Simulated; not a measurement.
# YCl3 bilayer, AB: dipole of the cell against applied field, fitted and tested on a withheld row

System: YCl3 bilayer, AB, 12 Cl and 4 Y in the cell. Cell as run: a = 6.874, b = 6.874, c = 26.995 Å, angles 90.0, 90.0, 120.0°, 16 atoms. From the study “YCl3 bilayer (AB) in a perpendicular field”.

Method: plane-wave DFT, r2SCAN-D4, built-in PAW; response to a field along the normal, atoms held. The program's warnings: xc potential rough in thin density. Semilocal functionals give gaps that are too small, and excitons are not included. Spin-orbit coupling is left out.

The table, with one value held back:

```tsv
applied field (V/Å)	dipole of the cell (e·Å)
-0.2	-0.3355
-0.1	-0.1678
0	0.0000
0.1	?
0.2	0.3355
0.35	0.5873
```

Fit the rows given and predict the dipole of the cell at applied field = 0.1 V/Å.

**Law.** In a weak field the induced dipole is proportional to the field, so the points should lie on a straight line whose intercept is the permanent dipole. In symbols, p = c0 + c1 F, with dipole of the cell in e·Å.

**Fit.** Least squares on 5 rows: the means are 0.05 for F and 0.0839 for the value; the sums about the means are Sxx = 0.2 and Sxy = 0.33556. So c1 = Sxy/Sxx = 1.6778 and c0 = 0.0839 − c1 × 0.05 = 1.0000e-5.

```tsv
applied field (V/Å)	computed	fit	computed − fit
-0.2	-0.3355	-0.33555	0.00005
-0.1	-0.1678	-0.16777	-0.00003
0	0.0000	0.00001	-0.00001
0.2	0.3355	0.33557	-0.00007
0.35	0.5873	0.58724	0.00006
```

The slope, 1.68 e Å²/V, is the response of the cell; times 14.40 eV Å it is a polarisability volume α of 24.2 Å³. Over the cell's area of 40.92 Å², 4πα/A = 7.42 Å, which in a slab model is d (1 − 1/ε).

**Prediction.** At applied field = 0.1 V/Å the law predicts 0.16779 e·Å. The computed value is 0.1678 e·Å, within one unit of its last digit of the prediction. The row lies between fitted rows, so this is an interpolation. The miss is of the size of the rounding of the printed values.

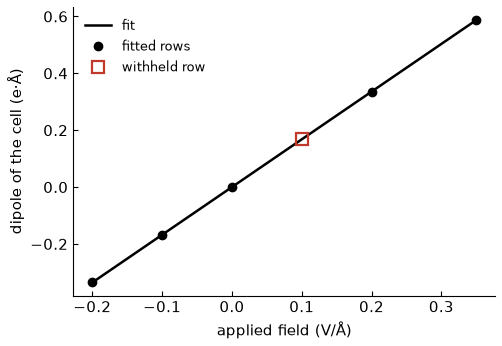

The rows, the fitted law and the withheld row.

Wall times in the study that this comes from, which may hold more runs than are used here (r2SCAN-D4, YCl3, 16 atoms, k-mesh 6×6×1, cutoff 500 eV), all on 4 threads of Arm Neoverse N1, shared host:

| run | runs | wall time |
| --- | --- | --- |
| SCF, bands and DOS | 2 | 5.1 to 5.6 min each |
| SCF and bands | 4 | 4.6 to 4.8 min each |

[Logs are printed without paths, hosts, clocks, repeated set-up lines and the standing remarks that a program may print on its own settings, such as how far it seeks lower states.]

[Hosts, paths, dates, database ids (printed as entryN), source tags and the programs' standing remarks are cut or masked in the printed files.]

[Maps of the electrostatic potential energy from the program leave out the sawtooth potential of an applied field or a dipole correction, so their vacuum need not be flat; planar profiles and work functions include it.]
